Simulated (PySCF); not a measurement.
## Geometry relaxation, with input and output: C₂H₄CuF₂O (charge +1)

System: C₂H₄CuF₂O, charge +1.
Method: PBE0-D3(BJ)/def2-SVP geometry optimisation, gas phase (PySCF 2.14.0).

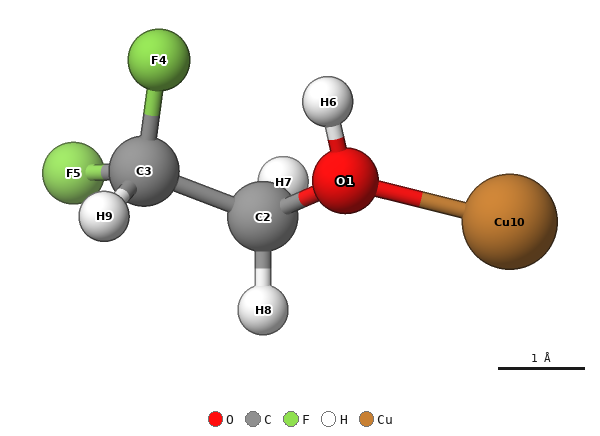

The structure as given in the input (ball-and-stick view, seen at a tilt; atoms are numbered from 1 in the order of the input). Sticks mark near contacts. Bond lengths as drawn: Cu–O 1.98 Å, C–C 1.54 Å, C–F 1.33 to 1.36 Å, C–H 1.09 to 1.10 Å, C–O 1.44 Å and H–O 0.98 Å.

Results in brief

| quantity | value |
| --- | --- |
| outcome | converged |
| total energy | −1992.683990 hartree |
| point group | C1 |
| hardware | 1 CPU thread, shared host |
| wall time | 55 s |
| peak memory | 0.53 GiB |

Input file
```
{"job": {"xc": "PBE0", "basis": "def2-SVP", "d3": "d3bj", "grid": 1, "kind": "geom"}, "charge": 1, "multiplicity": 1}
O      1.332356    -0.930089     0.230438
C      0.023343    -0.682116    -0.305871
C     -0.570269     0.561842     0.384540
F      0.414442     1.499488     0.407375
F     -1.579694     1.043817    -0.343178
H      1.774209    -0.064882     0.316396
H      0.071484    -0.481185    -1.382666
H     -0.591607    -1.561906    -0.112335
H     -0.908645     0.401581     1.418470
Cu     2.450364    -2.451824    -0.379554
```

The first line tells a small driver script what to run in PySCF; the rest is the geometry in Å.

Launched with:
```bash
OMP_NUM_THREADS=1 python <driver script> task.json out
```

Log
```
step   0  E = -1992.68246829  max force = 0.011696
step   1  E = -1992.68379724  max force = 0.003915
step   2  E = -1992.68389244  max force = 0.001946
step   3  E = -1992.68392215  max force = 0.000967
step   4  E = -1992.68394702  max force = 0.000768
step   5  E = -1992.68396830  max force = 0.001016
step   6  E = -1992.68398122  max force = 0.000520
step   7  E = -1992.68398997  max force = 0.000449
optimisation converged
```

Trajectory as extended XYZ (Å, eV, eV/Å), 8 frames, from step=0 to step=7
```
10
Properties=species:S:1:pos:R:3:forces:R:3 step=0 energy=-54223.65186
O     1.3324   -0.9301    0.2304    0.1642  -0.1342  -0.2671
C     0.0233   -0.6821   -0.3059   -0.1478   0.6014   0.4090
C    -0.5703    0.5618    0.3845    0.0648   0.0932  -0.3163
F     0.4144    1.4995    0.4074    0.1870  -0.1521   0.0243
F    -1.5797    1.0438   -0.3432    0.0783  -0.3367  -0.0038
H     1.7742   -0.0649    0.3164   -0.0465  -0.0315   0.0681
H     0.0715   -0.4812   -1.3827    0.0006   0.0480  -0.1831
H    -0.5916   -1.5619   -0.1123   -0.1373  -0.1987   0.0140
H    -0.9086    0.4016    1.4185    0.0167  -0.1376   0.0918
Cu    2.4504   -2.4518   -0.3795   -0.1800   0.2480   0.1632
10
Properties=species:S:1:pos:R:3:forces:R:3 step=1 energy=-54223.68802
O     1.3401   -0.8597    0.2521    0.0069   0.1429  -0.0321
C     0.0442   -0.6923   -0.3362   -0.1380  -0.0578  -0.0431
C    -0.6040    0.5363    0.2855    0.0157  -0.2013   0.0622
F     0.3566    1.5009    0.2946   -0.0465   0.0759  -0.0303
F    -1.6233    0.9148   -0.4783    0.0334   0.0532  -0.0068
H     1.7217    0.0329    0.3335    0.0305   0.0162   0.0442
H     0.1214   -0.5334   -1.4254    0.0322   0.0031   0.0529
H    -0.5476   -1.5956   -0.1350    0.0265   0.0196  -0.0150
H    -0.9450    0.3822    1.3242    0.0085   0.0502  -0.0271
Cu    2.5483   -2.3504    0.1208    0.0309  -0.1020  -0.0049
10
Properties=species:S:1:pos:R:3:forces:R:3 step=2 energy=-54223.69061
O     1.3460   -0.8552    0.2511    0.0321   0.1001  -0.0001
C     0.0474   -0.6916   -0.3360   -0.0306  -0.0066   0.0078
C    -0.6084    0.5324    0.2850    0.0181   0.0004   0.0069
F     0.3376    1.5118    0.2874    0.0323  -0.0218   0.0017
F    -1.6278    0.9067   -0.4804   -0.0446  -0.0186  -0.0287
H     1.7312    0.0352    0.3449   -0.0259  -0.0094   0.0068
H     0.1279   -0.5308   -1.4232    0.0120   0.0155   0.0070
H    -0.5379   -1.5986   -0.1375    0.0031  -0.0024  -0.0038
H    -0.9493    0.3871    1.3238    0.0070  -0.0103   0.0021
Cu    2.5457   -2.3611    0.1207   -0.0035  -0.0469   0.0004
10
Properties=species:S:1:pos:R:3:forces:R:3 step=3 energy=-54223.69142
O     1.3487   -0.8466    0.2514    0.0497   0.0087   0.0074
C     0.0495   -0.6900   -0.3371    0.0311  -0.0215   0.0159
C    -0.6112    0.5289    0.2831    0.0025   0.0299  -0.0207
F     0.3324    1.5112    0.2820    0.0029   0.0016   0.0090
F    -1.6336    0.8962   -0.4831   -0.0206  -0.0089   0.0046
H     1.7323    0.0437    0.3510   -0.0385  -0.0002  -0.0105
H     0.1328   -0.5263   -1.4231    0.0014   0.0113  -0.0120
H    -0.5305   -1.6003   -0.1405   -0.0011  -0.0109  -0.0051
H    -0.9493    0.3836    1.3226   -0.0034  -0.0040   0.0068
Cu    2.5414   -2.3644    0.1294   -0.0240  -0.0060   0.0045
10
Properties=species:S:1:pos:R:3:forces:R:3 step=4 energy=-54223.69210
O     1.3546   -0.8368    0.2523    0.0395  -0.0347   0.0054
C     0.0562   -0.6879   -0.3395    0.0370  -0.0099   0.0107
C    -0.6154    0.5252    0.2799   -0.0160   0.0346  -0.0034
F     0.3189    1.5167    0.2778   -0.0205  -0.0171  -0.0062
F    -1.6446    0.8804   -0.4842    0.0197  -0.0068   0.0162
H     1.7337    0.0546    0.3532   -0.0159   0.0149  -0.0120
H     0.1422   -0.5210   -1.4248   -0.0033   0.0029  -0.0132
H    -0.5169   -1.6033   -0.1457   -0.0100  -0.0024  -0.0112
H    -0.9505    0.3774    1.3201   -0.0016  -0.0047   0.0055
Cu    2.5343   -2.3693    0.1466   -0.0288   0.0232   0.0082
10
Properties=species:S:1:pos:R:3:forces:R:3 step=5 energy=-54223.69268
O     1.3621   -0.8239    0.2527    0.0131  -0.0523  -0.0069
C     0.0648   -0.6858   -0.3437    0.0125  -0.0012   0.0111
C    -0.6207    0.5185    0.2777   -0.0160   0.0138  -0.0082
F     0.3016    1.5206    0.2730   -0.0159  -0.0006  -0.0020
F    -1.6566    0.8604   -0.4834    0.0191  -0.0010   0.0163
H     1.7347    0.0703    0.3504    0.0073   0.0152  -0.0084
H     0.1527   -0.5145   -1.4285   -0.0027  -0.0009   0.0001
H    -0.5015   -1.6066   -0.1547   -0.0027  -0.0021  -0.0125
H    -0.9513    0.3659    1.3189    0.0015  -0.0024   0.0004
Cu    2.5267   -2.3691    0.1734   -0.0162   0.0315   0.0100
10
Properties=species:S:1:pos:R:3:forces:R:3 step=6 energy=-54223.69303
O     1.3681   -0.8144    0.2510   -0.0101  -0.0267  -0.0150
C     0.0709   -0.6845   -0.3473   -0.0105   0.0133   0.0081
C    -0.6250    0.5128    0.2769   -0.0082  -0.0074   0.0030
F     0.2868    1.5239    0.2713   -0.0064   0.0022  -0.0039
F    -1.6666    0.8452   -0.4801    0.0103   0.0002   0.0062
H     1.7366    0.0823    0.3431    0.0152   0.0008  -0.0032
H     0.1591   -0.5098   -1.4317    0.0010  -0.0004   0.0027
H    -0.4899   -1.6098   -0.1629    0.0037  -0.0008  -0.0072
H    -0.9509    0.3546    1.3188    0.0020   0.0003  -0.0003
Cu    2.5234   -2.3644    0.1967    0.0030   0.0184   0.0095
10
Properties=species:S:1:pos:R:3:forces:R:3 step=7 energy=-54223.69327
O     1.3727   -0.8068    0.2471   -0.0231   0.0003  -0.0189
C     0.0747   -0.6834   -0.3510   -0.0212   0.0153   0.0060
C    -0.6290    0.5072    0.2779    0.0040  -0.0173   0.0056
F     0.2740    1.5258    0.2708    0.0032   0.0057  -0.0012
F    -1.6758    0.8325   -0.4741   -0.0057  -0.0001  -0.0028
H     1.7389    0.0915    0.3334    0.0148  -0.0086   0.0010
H     0.1618   -0.5051   -1.4349    0.0027   0.0026   0.0047
H    -0.4804   -1.6129   -0.1705    0.0059  -0.0010  -0.0018
H    -0.9494    0.3436    1.3208    0.0020   0.0018  -0.0004
Cu    2.5250   -2.3564    0.2162    0.0174   0.0013   0.0078
```

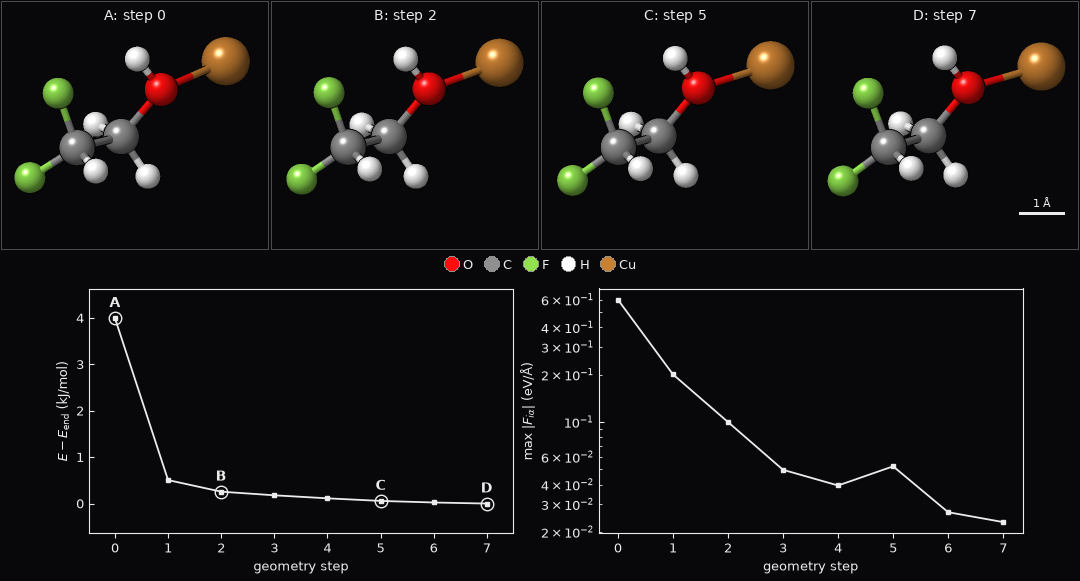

Frames of the relaxation (ball-and-stick view, seen at a tilt) above the curves, on which the letters mark them (steps are counted from 0).

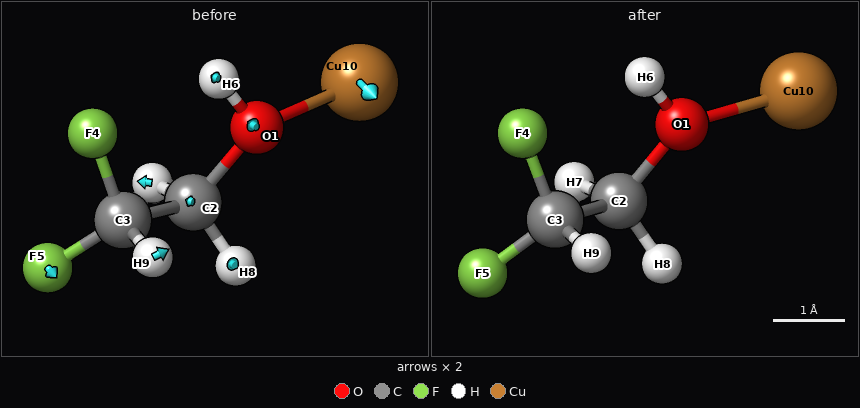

Before (left) and after (right) the relaxation, at one scale (ball-and-stick view, seen at a tilt). The teal arrows give the displacements, magnified 2 times. The atom that moves furthest after the best rigid fit is Cu10 (0.28 Å). By element the largest moves are Cu 0.28 Å, H 0.14 Å, F 0.12 Å, O 0.12 Å, C 0.07 Å. Among the contacts that change: O1–Cu10 1.984 → 1.931 Å, C2–C3 1.542 → 1.519 Å, C2–H8 1.091 → 1.098 Å, C2–H7 1.096 → 1.102 Å. Among the angles that change: C2–O1–Cu10 122.1° → 127.0°, H6–O1–Cu10 116.9° → 121.1°. The energy falls by 4.00 kJ/mol in 7 geometry steps. The largest force component goes from 0.6 to 0.023 eV/Å. (Atoms are counted from 1 in the order of the input.)

Hardware: one thread of Arm Neoverse V1. The machine was shared with other jobs.
